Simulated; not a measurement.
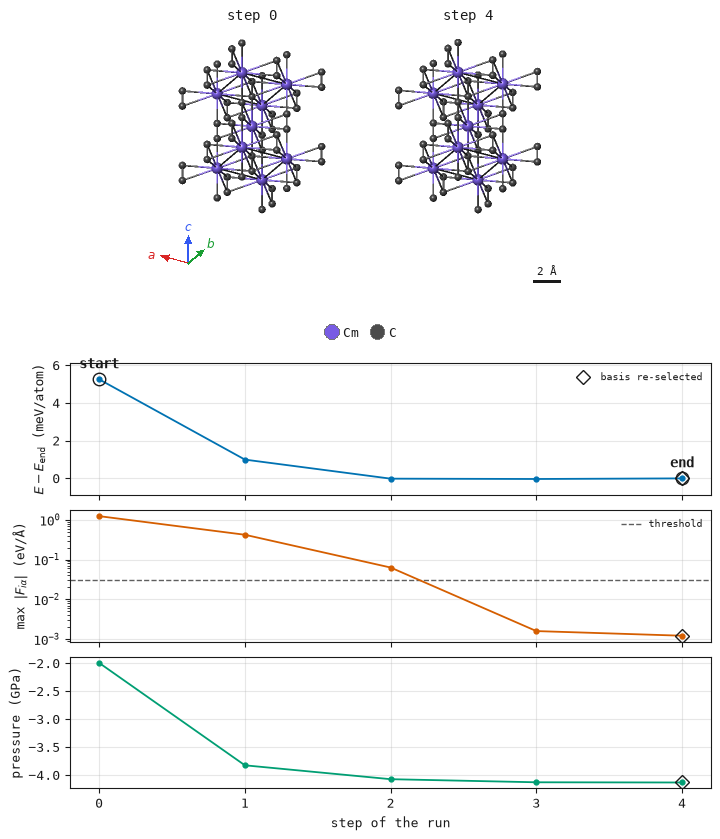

First and last geometry of a relaxation of solid CmC2 (a generated structure, set up in I4/mmm) (coarse preliminary run), with the history of the run. The picture is a ball-and-stick view of the conventional cell (2 times the calculation's cell), seen from a free direction. Lengths and directions refer to the drawn axes.

All numbers below come from DFT PBE, scalar-relativistic, plane waves, PAW. Settings: plane-wave cutoff 420 eV; k-point mesh 6 × 6 × 6; occupations gaussian; smearing width 0.1 eV; collinear spin; cell relaxed at fixed volume; force threshold 0.03 eV/Å; at most 40 steps.

What do the curves and the structures tell?

Answer. It converged. Over 3 accepted moves (4 points after the start) the energy falls by 5.3 meV per atom. Largest force component: 1.2 eV/Å at the start, 0.0012 eV/Å at the end. The pressure goes from −1.99 to −4.13 GPa. At 1 point the geometry stayed and the basis and grid were re-selected for the new cell (energy shift of less than 0.05 meV per atom at most each time). The largest moves relative to the cell, 0.006 Å, are those of C atoms. Cm stays in place. The drawn cell changes at constant volume: a = b 3.835 → 3.821 Å (−0.4 %), c 6.312 → 6.358 Å (+0.7 %). Near-neighbour distances that change, for instance: C–C 1.283 → 1.305 Å, C–Cm 2.514 → 2.527 Å, C–Cm 2.787 → 2.779 Å. The space group stays I4/mmm (No. 139). The run may lie on a higher electronic state than the lowest, so the end point isn't shown to be the ground-state structure. The run took 17 s on 2 threads of Arm Neoverse N1, on a shared host, peak memory 0.36 GiB.

```csv
step,"E − E(0), meV/atom","largest force component, eV/Å","pressure, GPa",note
0,0.00,1.2387,-1.99,
1,-4.26,0.4220,-3.82,
2,-5.27,0.0633,-4.07,
3,-5.29,0.0016,-4.13,
4,-5.26,0.0012,-4.13,"same geometry, new basis"
```
